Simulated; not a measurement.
# Geometry relaxation of Al4P4CO

Al4P4CO (slab, 10 atoms in the cell), computed with DFT PBE+D3(BJ), scalar-relativistic, plane waves, PAW, PAW set soft_1.

The run did not end well. The input holds or restrains some coordinates. Forces given for the steps count only the free coordinates. Figures and captions count atoms from 1; the log counts them from 0 in places.

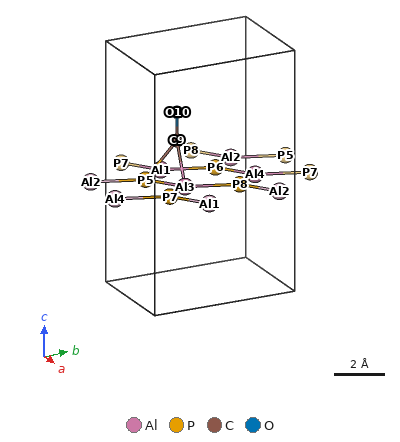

Figure 1. The starting structure (ball-and-stick view of the cell of the calculation, with the vacuum cut short, seen slightly off an axis; neighbours outside the cell are drawn fainter; atoms are numbered from 1 in the order of the input). An atom can appear more than once, as a periodic image.

### Input file
```yaml
crystal:
  lattice:
    - [7.8526112915, -1.0e-10, 0.0]
    - [-3.9263056457, 6.8005608646, 0.0]
    - [0.0, 0.0, 16.6587508995]
  atoms:
    - { symbol: Al, position: [0.1666666667, 0.3333333333, 0.2406393447] }
    - { symbol: Al, position: [0.1666666667, 0.8333333333, 0.2406393447] }
    - { symbol: Al, position: [0.6666666667, 0.3333333333, 0.2406393447] }
    - { symbol: Al, position: [0.6666666667, 0.8333333333, 0.2406393447] }
    - { symbol: P, position: [0.3333333333, 0.1666666667, 0.2401140412] }
    - { symbol: P, position: [0.3333333333, 0.6666666667, 0.2401140412] }
    - { symbol: P, position: [0.8333333333, 0.1666666667, 0.2401140412] }
    - { symbol: P, position: [0.8333333333, 0.6666666667, 0.2401140412] }
    - { symbol: C, position: [0.5, 0.3333333333, 0.3396523877] }
    - { symbol: O, position: [0.5, 0.3333333333, 0.4086851746] }
basis:
  ecutwfc: 420
kpoints:
  mp_grid: { grid: [6, 6, 1] }
hamiltonian:
  xc: pbe
  pseudopotentials: { kind: paw, paw: { folder: soft_1 } }
  dispersion: d3bj
scf:
  occupations: { method: gaussian, width: 0.05 }
output:
  forces: true
  eigenvalues: true
relax:
  adjacent_minimum: "off"
  f_tol: 0.025
  max_steps: 16
  constraints: [{ sites: [0, 1, 2, 3, 4, 5, 6, 7] }, { sites: [8, 9], fix: xy }]
efield:
  axis: 3
  dipole_correction: true
  ramp_width: 0.04
```

Launch command:
```bash
dft run input.yaml --threads 1 --pin off --max-ram 3072MiB --backend cpu --events-out ev --progress --plain --runs-dir out
```

### Log
```
Engine: dft, aarch64-unknown-linux-gnu
Pseudopotentials: kind: paw
Pseudopotential: Al, paw, valence charge 3, recommended cutoff 420 eV (normal), [file]
Pseudopotential: P, paw, valence charge 5, recommended cutoff 420 eV (normal), [file]
Pseudopotential: C, paw, valence charge 4, recommended cutoff 420 eV (normal), [file]
Pseudopotential: O, paw, valence charge 6, recommended cutoff 420 eV (normal), [file]
Functional definition: PBE
  parameter kappa = 0.804
  parameter beta = 0.06672455060314922
  exchange = pbe_x(kappa = kappa, mu = beta*pi^2/3)
  correlation = pbe_c(beta = beta)
Crystal: 10 atoms, lattice volume = 889.613 Å³
Basis set: ecut = 420 eV, 17329 PW (Γ), exchange–correlation on 108×108×240 points (8 copies of the dense FFT grid, shifted against one another)
Bands: 31, of which v1, the nominal top of the filled ones, is band 21 counted from 1 (20 counted from 0)
Symmetry: 1 space group operations
Space group: P1 (ITA 1), of the structure as read, at distance tolerance 9.6e-5 Å
k-points: 20 of 36 (time reversal used)
Non-local potential: Al, projectors of the file, l = 0: 2, l = 1: 2, l = 2: 1
Non-local potential: P, projectors of the file, l = 0: 2, l = 1: 2, l = 2: 1
Non-local potential: C, projectors of the file, l = 0: 2, l = 1: 2, l = 2: 1
Non-local potential: O, projectors of the file, l = 0: 2, l = 1: 2, l = 2: 1
PAW form: soft (Blöchl's): semilocal exchange-correlation on the pseudo side does not see the compensation charge
PAW one-centre angular grid: Al, 110 points (default); XC on 64 Gauss nodes
PAW one-centre angular grid: P, 110 points (default); XC on 64 Gauss nodes
PAW one-centre angular grid: C, 110 points (default); XC on 64 Gauss nodes
PAW one-centre angular grid: O, 110 points (default); XC on 64 Gauss nodes
Initial density: superposition of atomic densities (neutral atoms: chi_scale 0, normalization atom)
Initial wavefunctions: pseudopotential atomic-orbital guess
Functional: x = pbe(κ = 0.804, μ = 0.2195149727645171), c = pbe(β = 0.06672455060314922)
SCF iter   1: F=—  HF=-5993.741745 eV  |F-HF|=—  |Δ(HF+E_count)|=         —  Δρ=3.15e-2  dr2=1.20e1  ethr=3.10e-3  p=-0.000 e·Å  D=-1.06e-8 V/Å  ΔV_dip=0.00 eV  dr2_dipole=7.33e-2  V_vac-E_F(+/−)=6.41/6.41 eV  ⟨swp⟩=10.2  Hψ=4424  notcnv=0  defer=7
efield: sawtooth ramp at fractional position 0.8044 (placed from the atoms, in the widest stretch of the axis that holds none; the zero of the levels goes with the place), width 0.0400; the density the first Hamiltonian is built on has a dipole p = -0.000 e·Å; the dipole correction subtracts the counter field D = -1.06e-8 V/Å, which shifts the + side's vacuum level by +0.00 eV against the − side's; the planar-averaged density in the ramp window peaks in size at 2.2e-7 e/Å³
preconditioner: auto → Resta (q_TF=auto, 1.640 Å⁻¹)  ε∞=1.8  [insulator: Δε(μ)=0.816 eV  Ē_g=8.796 eV  σ=0.050 eV  W_gap=1.00  n_scr=56 (ndim 8)  ℏωp=7.9 eV  f_vac=0.641  D(μ)=0.00/eV (n_scr^D=0)  ε∞_Penn≈1.8  vacuum switching on, ρ_ref=5.6e-3 e/Å³]
SCF iter   2: F=—  HF=-5990.667657 eV  |F-HF|=—  |Δ(HF+E_count)|=    3.07e0  Δρ=1.65e-2  dr2=2.63e0  ethr=3.10e-3  p=-0.290 e·Å  D=-5.90e-2 V/Å  ΔV_dip=0.98 eV  dr2_dipole=1.58e-1  V_vac-E_F(+/−)=5.42/4.43 eV  ⟨swp⟩=4.5  Hψ=1626  notcnv=0  defer=83
SCF iter   3: F=—  HF=-5990.474033 eV  |F-HF|=—  |Δ(HF+E_count)|=   1.94e-1  Δρ=1.26e-2  dr2=1.75e0  ethr=3.10e-3  p=0.092 e·Å  D=1.87e-2 V/Å  ΔV_dip=-0.31 eV  dr2_dipole=1.35e-1  V_vac-E_F(+/−)=4.57/4.88 eV  ⟨swp⟩=3.5  Hψ=1473  notcnv=0  defer=73
SCF iter   4: F=—  HF=-5990.143380 eV  |F-HF|=—  |Δ(HF+E_count)|=   3.31e-1  Δρ=3.46e-3  dr2=7.22e-2  ethr=3.10e-3  p=-0.105 e·Å  D=-2.15e-2 V/Å  ΔV_dip=0.36 eV  dr2_dipole=4.82e-4  V_vac-E_F(+/−)=4.68/4.32 eV  ⟨swp⟩=2.7  Hψ=1347  notcnv=0  defer=72
SCF iter   5: F=—  HF=-5990.139235 eV  |F-HF|=—  |Δ(HF+E_count)|=   4.15e-3  Δρ=5.46e-4  dr2=3.71e-3  ethr=1.72e-4  p=-0.105 e·Å  D=-2.13e-2 V/Å  ΔV_dip=0.35 eV  dr2_dipole=8.51e-6  V_vac-E_F(+/−)=4.62/4.26 eV  ⟨swp⟩=2.7  Hψ=1204  notcnv=0  defer=75
SCF iter   6: F=—  HF=-5990.139357 eV  |F-HF|=—  |Δ(HF+E_count)|=   1.22e-4  Δρ=2.12e-4  dr2=4.64e-4  ethr=8.83e-6  p=-0.108 e·Å  D=-2.20e-2 V/Å  ΔV_dip=0.37 eV  dr2_dipole=1.37e-5  V_vac-E_F(+/−)=4.59/4.23 eV  ⟨swp⟩=2.0  Hψ=861  notcnv=0  defer=75
SCF iter   7: F=—  HF=-5990.139568 eV  |F-HF|=—  |Δ(HF+E_count)|=   2.11e-4  Δρ=1.08e-4  dr2=1.83e-4  ethr=1.10e-6  p=-0.104 e·Å  D=-2.12e-2 V/Å  ΔV_dip=0.35 eV  dr2_dipole=1.02e-5  V_vac-E_F(+/−)=4.59/4.23 eV  ⟨swp⟩=2.1  Hψ=933  notcnv=0  defer=75
SCF iter   8: F=—  HF=-5990.139572 eV  |F-HF|=—  |Δ(HF+E_count)|=   3.84e-6  Δρ=4.15e-5  dr2=1.75e-5  ethr=4.35e-7  p=-0.106 e·Å  D=-2.16e-2 V/Å  ΔV_dip=0.36 eV  dr2_dipole=3.42e-8  V_vac-E_F(+/−)=4.58/4.22 eV  ⟨swp⟩=2.0  Hψ=968  notcnv=0  defer=75
SCF iter   9: F=-5990.139574 eV  HF=-5990.139574 eV  |F-HF|=3.18e-8  |Δ(HF+E_count)|=   2.08e-6  Δρ=1.13e-5  dr2=1.63e-6  ethr=3.72e-8  p=-0.106 e·Å  D=-2.16e-2 V/Å  ΔV_dip=0.36 eV  dr2_dipole=3.19e-8  V_vac-E_F(+/−)=4.58/4.22 eV  ⟨swp⟩=20.2  Hψ=4689  notcnv=0
SCF 1 converged in 9 iterations: F = -5990.139574 eV  dr2 = 1.63e-6
  greatest PAW one-centre occupation: 0.889 electrons in one spin orbital (limit 2), on the O atom at site 9 (counted from 0), in its partial waves of l = 0
relax step   1: F+E_penalty+E_count = -5990.13957387 eV  Δ(F+E_penalty+E_count) = +0.000e0 eV  max|allowed force component| = 2.072e0 eV/Å  Δτ_max = 0.0000 Å  (9 SCF iters, dr2 threshold 1.56e-5 eV, accepted)
Initial density: handed on by an earlier stage of this run
Initial wavefunctions: those handed on with the density
iter 1 solved again at ethr=2.05e-4 eV; its pass at ethr=3.10e-3 eV (dr2=8.63e-2 eV) is discarded
SCF iter   1: F=—  HF=-5990.270470 eV  |F-HF|=—  |Δ(HF+E_count)|=         —  Δρ=5.15e-3  dr2=9.28e-2  ethr=2.05e-4  p=-0.106 e·Å  D=-2.16e-2 V/Å  ΔV_dip=0.36 eV  dr2_dipole=1.10e-4  V_vac-E_F(+/−)=4.57/4.21 eV  ⟨swp⟩=1.9  Hψ=2595  notcnv=0  defer=78
efield: sawtooth ramp at fractional position 0.8044 (handed on by an earlier solve), width 0.0400; the density the first Hamiltonian is built on has a dipole p = -0.106 e·Å; the dipole correction subtracts the counter field D = -2.16e-2 V/Å, which shifts the + side's vacuum level by +0.36 eV against the − side's; the planar-averaged density in the ramp window peaks in size at 5.8e-7 e/Å³
preconditioner: auto → Resta (q_TF=auto, 1.640 Å⁻¹)  ε∞=1.9  [insulator: Δε(μ)=0.526 eV  Ē_g=8.103 eV  σ=0.050 eV  W_gap=1.00  n_scr=56 (ndim 8)  ℏωp=7.9 eV  f_vac=0.671  D(μ)=0.00/eV (n_scr^D=0)  ε∞_Penn≈1.9  vacuum switching on, ρ_ref=4.8e-3 e/Å³]
SCF iter   2: F=—  HF=-5990.257179 eV  |F-HF|=—  |Δ(HF+E_count)|=   1.33e-2  Δρ=2.57e-3  dr2=2.42e-2  ethr=2.05e-4  p=-0.099 e·Å  D=-2.01e-2 V/Å  ΔV_dip=0.34 eV  dr2_dipole=4.09e-4  V_vac-E_F(+/−)=4.63/4.29 eV  ⟨swp⟩=2.8  Hψ=1117  notcnv=0  defer=78
SCF iter   3: F=—  HF=-5990.255047 eV  |F-HF|=—  |Δ(HF+E_count)|=   2.13e-3  Δρ=1.24e-3  dr2=7.62e-3  ethr=5.77e-5  p=-0.117 e·Å  D=-2.37e-2 V/Å  ΔV_dip=0.39 eV  dr2_dipole=9.87e-5  V_vac-E_F(+/−)=4.63/4.24 eV  ⟨swp⟩=2.0  Hψ=1004  notcnv=0  defer=78
SCF iter   4: F=—  HF=-5990.254051 eV  |F-HF|=—  |Δ(HF+E_count)|=   9.95e-4  Δρ=2.70e-4  dr2=4.92e-4  ethr=1.81e-5  p=-0.113 e·Å  D=-2.29e-2 V/Å  ΔV_dip=0.38 eV  dr2_dipole=2.37e-5  V_vac-E_F(+/−)=4.64/4.26 eV  ⟨swp⟩=2.0  Hψ=928  notcnv=0  defer=78
SCF iter   5: F=—  HF=-5990.254005 eV  |F-HF|=—  |Δ(HF+E_count)|=   4.58e-5  Δρ=1.23e-4  dr2=1.39e-4  ethr=1.17e-6  p=-0.109 e·Å  D=-2.21e-2 V/Å  ΔV_dip=0.37 eV  dr2_dipole=9.30e-6  V_vac-E_F(+/−)=4.63/4.26 eV  ⟨swp⟩=2.0  Hψ=962  notcnv=0  defer=78
SCF iter   6: F=-5990.253983 eV  HF=-5990.253986 eV  |F-HF|=3.66e-6  |Δ(HF+E_count)|=   1.89e-5  Δρ=3.91e-5  dr2=9.39e-6  ethr=2.38e-7  p=-0.110 e·Å  D=-2.24e-2 V/Å  ΔV_dip=0.37 eV  dr2_dipole=1.20e-7  V_vac-E_F(+/−)=4.63/4.26 eV  ⟨swp⟩=14.8  Hψ=3820  notcnv=0
SCF 2 converged in 6 iterations: F = -5990.253983 eV  dr2 = 9.39e-6
  greatest PAW one-centre occupation: 0.887 electrons in one spin orbital (limit 2), on the O atom at site 9 (counted from 0), in its partial waves of l = 0
relax step   2: F+E_penalty+E_count = -5990.25398280 eV  Δ(F+E_penalty+E_count) = -1.144e-1 eV  max|allowed force component| = 1.180e0 eV/Å  Δτ_max = 0.0972 Å  (6 SCF iters, dr2 threshold 1.00e-4 eV, accepted)
iter 1 solved again at ethr=8.97e-4 eV; its pass at ethr=3.10e-3 eV (dr2=3.77e-1 eV) is discarded
SCF iter   1: F=—  HF=-5990.500545 eV  |F-HF|=—  |Δ(HF+E_count)|=         —  Δρ=1.09e-2  dr2=3.82e-1  ethr=8.97e-4  p=-0.110 e·Å  D=-2.24e-2 V/Å  ΔV_dip=0.37 eV  dr2_dipole=3.42e-3  V_vac-E_F(+/−)=4.59/4.22 eV  ⟨swp⟩=1.0  Hψ=2830  notcnv=0  defer=67
efield: sawtooth ramp at fractional position 0.8044 (handed on by an earlier solve), width 0.0400; the density the first Hamiltonian is built on has a dipole p = -0.110 e·Å; the dipole correction subtracts the counter field D = -2.24e-2 V/Å, which shifts the + side's vacuum level by +0.37 eV against the − side's; the planar-averaged density in the ramp window peaks in size at 5.9e-7 e/Å³
preconditioner: auto → Resta (q_TF=auto, 1.640 Å⁻¹)  ε∞=1.9  [insulator: Δε(μ)=0.915 eV  Ē_g=8.086 eV  σ=0.050 eV  W_gap=1.00  n_scr=56 (ndim 8)  ℏωp=7.9 eV  f_vac=0.667  D(μ)=0.00/eV (n_scr^D=0)  ε∞_Penn≈1.9  vacuum switching on, ρ_ref=4.7e-3 e/Å³]
SCF iter   2: F=—  HF=-5990.449632 eV  |F-HF|=—  |Δ(HF+E_count)|=   5.09e-2  Δρ=5.45e-3  dr2=9.24e-2  ethr=8.97e-4  p=-0.058 e·Å  D=-1.18e-2 V/Å  ΔV_dip=0.20 eV  dr2_dipole=1.11e-3  V_vac-E_F(+/−)=4.57/4.37 eV  ⟨swp⟩=2.9  Hψ=1137  notcnv=0  defer=67
SCF iter   3: F=—  HF=-5990.443800 eV  |F-HF|=—  |Δ(HF+E_count)|=   5.83e-3  Δρ=2.51e-3  dr2=2.89e-2  ethr=2.20e-4  p=-0.087 e·Å  D=-1.77e-2 V/Å  ΔV_dip=0.29 eV  dr2_dipole=4.11e-4  V_vac-E_F(+/−)=4.57/4.27 eV  ⟨swp⟩=2.9  Hψ=1271  notcnv=0  defer=70
SCF iter   4: F=—  HF=-5990.441110 eV  |F-HF|=—  |Δ(HF+E_count)|=   2.69e-3  Δρ=7.72e-4  dr2=4.99e-3  ethr=6.88e-5  p=-0.077 e·Å  D=-1.57e-2 V/Å  ΔV_dip=0.26 eV  dr2_dipole=1.83e-4  V_vac-E_F(+/−)=4.57/4.31 eV  ⟨swp⟩=2.0  Hψ=1051  notcnv=0  defer=70
SCF iter   5: F=—  HF=-5990.440239 eV  |F-HF|=—  |Δ(HF+E_count)|=   8.70e-4  Δρ=2.05e-4  dr2=3.33e-4  ethr=1.19e-5  p=-0.069 e·Å  D=-1.40e-2 V/Å  ΔV_dip=0.23 eV  dr2_dipole=2.29e-5  V_vac-E_F(+/−)=4.55/4.32 eV  ⟨swp⟩=2.0  Hψ=974  notcnv=0  defer=70
```

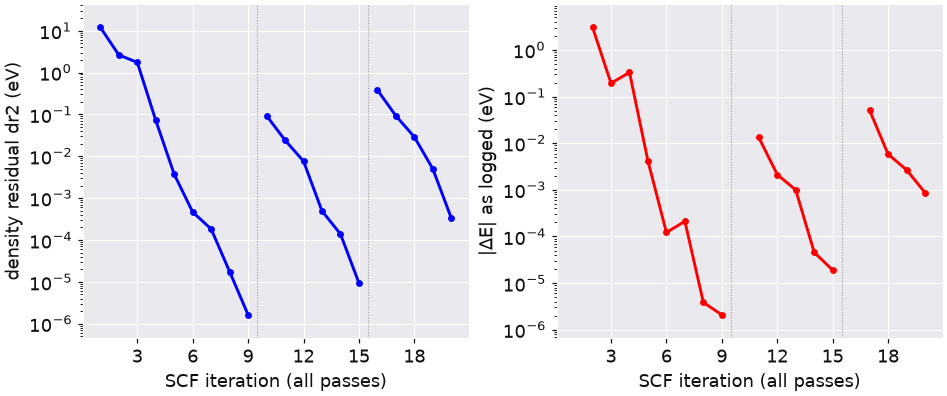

Figure 2. Convergence of the self-consistent field: density residual dr2 and size of the energy change against the SCF iteration. Dotted lines part the SCF passes that the log prints in full.

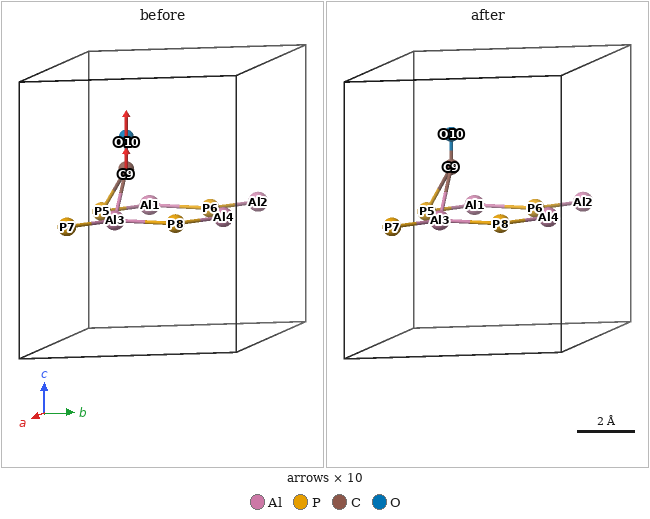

Figure 3. Before (left) and after (right) the restrained relaxation, at one scale (ball-and-stick view of the cell of the calculation, with the vacuum cut short, seen slightly off an axis). The red arrows give the displacements, magnified 10 times. The run was cut off at its time limit before the relaxation converged, so the last structure is only a point on the way. After 1 geometry step the energy has fallen by 11.4 meV per atom. Largest force component: 2.1 eV/Å at the start, 1.2 eV/Å at the end. O10 moves most: 0.097 Å. By element the largest moves are O 0.097 Å, C 0.080 Å. Al and P stay in place. The lattice vectors keep their values. Distances before and after: P5–C9 2.112 → 2.176 Å, Al3–C9 2.106 → 2.169 Å, C9–O10 1.150 → 1.168 Å. Among the angles that change: Al3–C9–P5 65.0° → 62.9°. (Atoms are counted from 1 in the order of the input.)

### Trajectory as extended XYZ (Å, eV, eV/Å), 2 frames, from step=1 to step=2
```
10
Lattice="7.8526 -0.0000 0.0000 -3.9263 6.8006 0.0000 0.0000 0.0000 16.6588" Properties=species:S:1:pos:R:3:forces:R:3 step=1 energy=-5990.13957
Al    0.0000    2.2669    4.0088   -0.4469   0.1362  -0.1781
Al   -1.9632    5.6671    4.0088   -0.5999  -0.3510  -0.3913
Al    3.9263    2.2669    4.0088   -0.0251   0.7632   0.4800
Al    1.9632    5.6671    4.0088    0.2802  -0.0908  -0.0295
P     1.9632    1.1334    4.0000   -0.9709  -1.5593  -1.0081
P     0.0000    4.5337    4.0000    0.0993  -0.0514   0.0493
P     5.8895    1.1334    4.0000    0.0469  -0.0761   0.0050
P     3.9263    4.5337    4.0000    0.2691   0.5212  -0.3478
C     2.6175    2.2669    5.6582    2.4922   1.3308  -0.6526
O     2.6175    2.2669    6.8082   -1.1448  -0.6231   2.0725
10
Lattice="7.8526 -0.0000 0.0000 -3.9263 6.8006 0.0000 0.0000 0.0000 16.6588" Properties=species:S:1:pos:R:3:forces:R:3 step=2 energy=-5990.25398
Al    0.0000    2.2669    4.0088   -0.3804   0.1206  -0.1580
Al   -1.9632    5.6671    4.0088   -0.5378  -0.2682  -0.3888
Al    3.9263    2.2669    4.0088   -0.1171   0.6892   0.6906
Al    1.9632    5.6671    4.0088    0.2503  -0.0930  -0.0260
P     1.9632    1.1334    4.0000   -0.9370  -1.5284  -0.9146
P     0.0000    4.5337    4.0000    0.0952  -0.0600   0.0504
P     5.8895    1.1334    4.0000    0.0218  -0.0631   0.0033
P     3.9263    4.5337    4.0000    0.2292   0.4567  -0.3141
C     2.6175    2.2669    5.7379    2.4435   1.4276   1.1803
O     2.6175    2.2669    6.9054   -1.0675  -0.6815  -0.1236
```

### Outcome

- outcome: stopped at the time limit
- hardware: 1 thread of Arm Neoverse V2, 24 GiB of memory available, shared host
- wall time: 2.3 min
- peak memory: 0.98 GiB

### Diagnosis

The run was cut off by its time limit, so the output is incomplete.
